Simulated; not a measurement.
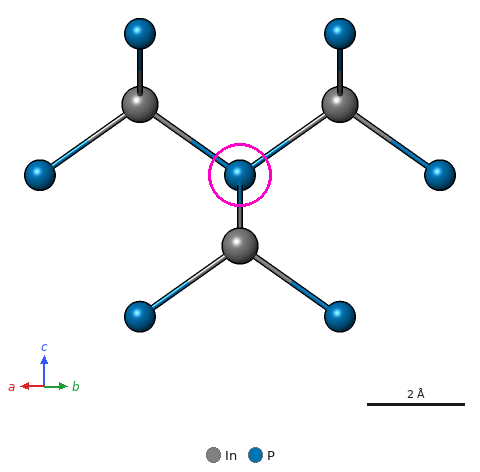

Perfect InP. The picture is a ball-and-stick view of the atoms within 4.6 Å of one point, in a slice 4.2 Å thick across the line of sight, seen along [110].

All numbers below come from DFT, PBEsol, PAW, plane waves. Set-up: plane-wave cutoff 420 eV; k-point mesh 1 × 1 × 1; mesh shifted by (0.25, 0.25, 0.25); no spin polarisation. Fermi-Dirac smearing of 0.01 eV. A uniform background neutralises the charged cell. The axes drawn are those of the host's conventional cell.

A phosphorus atom is replaced by germanium at the ringed place, in charge state +1. The supercell has 64 sites, and the atoms are relaxed at the host's cell.

> How do the neighbours respond?

In the host the P atom has 4 In at 2.55 Å; the Ge atom ends with 4 In at 2.56 to 2.62 Å. Of the host's atoms, an indium atom moves furthest from its site, by 0.07 Å.

The relaxed defect, seen from the same direction:

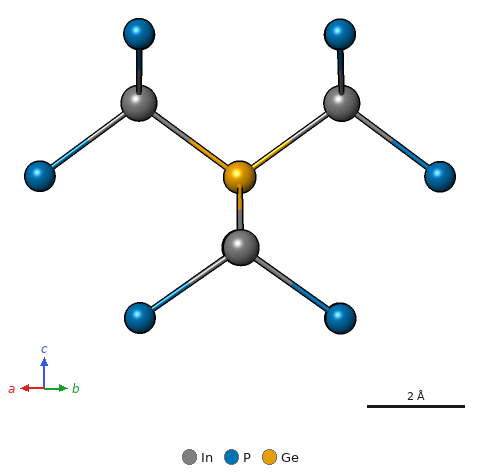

Limits of the set-up: the cell is charged, on a uniform background, and energies carry no finite-size correction.

Time and hardware: the PBEsol relaxation behind this (64 atoms in its input) took 10 s (wall time) on one NVIDIA GB300 GPU, with 8 threads of Arm Neoverse V2. The machine was shared, so the time is rough. The program was a development build.
